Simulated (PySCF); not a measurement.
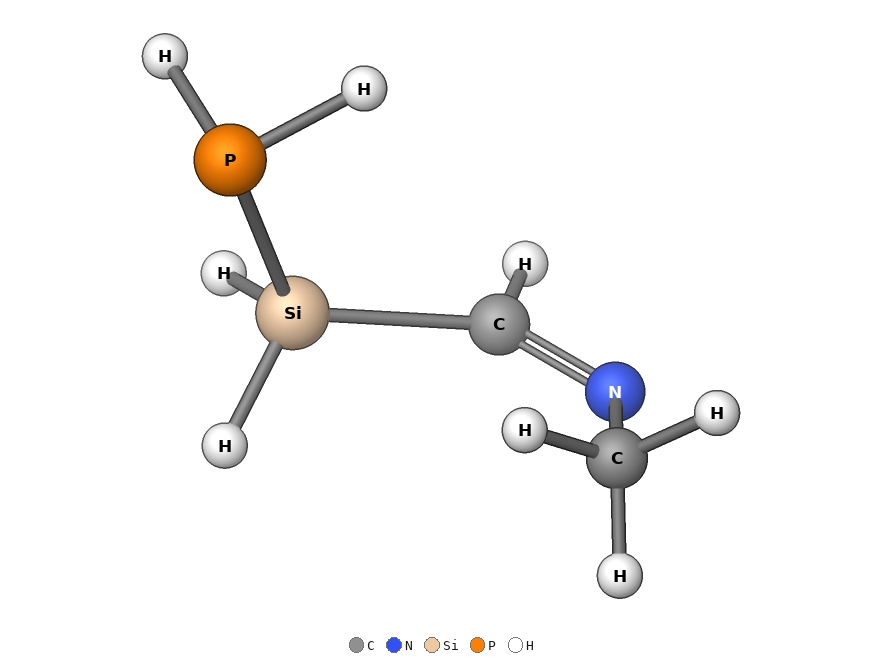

Geometry: a frame of a GFN2-xTB molecular-dynamics simulation, not a minimum. Method: PBE0/def2-SVPD, gas phase (PySCF 2.14.0). Excitations: vertical, linear response.

What is the lowest vertical singlet excitation?

3.87 eV.

Estimate the HOMO energy (Kohn–Sham orbital).

−6.97 eV.

Estimate the LUMO energy (Kohn–Sham orbital).

−1.41 eV.

Give the brightest of the 5 lowest singlets at this level.

5.64 eV.

The TDDFT PBE0/def2-SVPD run behind this (13 atoms in its input) took 41 s on one thread (processor not recorded).
